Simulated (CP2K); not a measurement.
# Fluoroethylene carbonate: bond lengths and angles

Fluoroethylene carbonate (C₃H₃FO₃), its geometry optimised with PBE in CP2K. Hydrogen atoms carry no label.

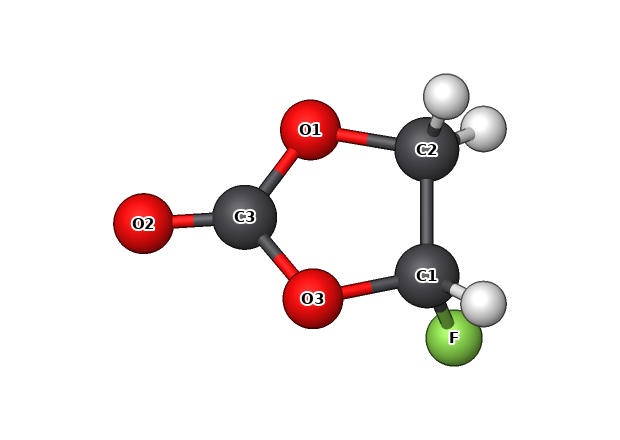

The atoms other than hydrogen don't lie in one plane. Among the bonds without hydrogen the shortest is a C–O bond with 1.196 Å, the longest a C–C bond with 1.523 Å.

| bond | length (Å) |
| --- | --- |
| F–C1 | 1.403 |
| C1–C2 | 1.523 |
| C1–O3 | 1.414 |
| C2–O1 | 1.446 |
| O1–C3 | 1.367 |
| C3–O2 | 1.196 |
| C3–O3 | 1.403 |

| angle | degrees |
| --- | --- |
| F–C1–C2 | 109.2 |
| F–C1–O3 | 108.8 |
| C2–C1–O3 | 103.9 |
| C1–C2–O1 | 102.6 |
| C2–O1–C3 | 108.8 |
| O1–C3–O2 | 125.3 |
| O1–C3–O3 | 109.9 |
| O2–C3–O3 | 124.7 |
| C1–O3–C3 | 107.4 |

The run (CP2K, relaxation, PBE, C3H3FO3, 10 atoms, basis TZV2P-MOLOPT) took 8.4 min on 2 threads of Arm Neoverse V1, shared host.
